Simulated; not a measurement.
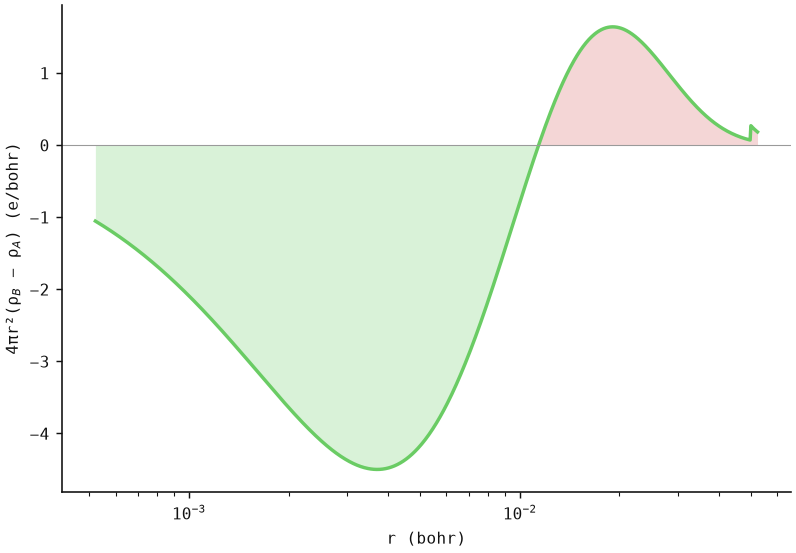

Two nuclei with the same 1 electrons, 1s1, were computed: Cm⁹⁵⁺; Es⁹⁸⁺. All numbers are computed, not measured: Dirac Kohn-Sham, PBEsol, spin-unpolarised, spherical densities, finite nucleus (the in-house radial solver).

The plot shows the radial density of run B less that of run A; on the logarithmic r axis, areas aren't charges.

> Assign A and B and describe the change of the density.

A is Es⁹⁸⁺; B is Cm⁹⁵⁺. B holds 0.030 electrons more than A where the difference is positive (most at r = 0.019 bohr) and 0.030 electrons fewer where it is negative (most at r = 0.0037 bohr), with no net change. The larger nuclear charge draws every shell in.

Two timed runs behind this needed 0.01 s of wall time each, on one thread (processor not recorded).
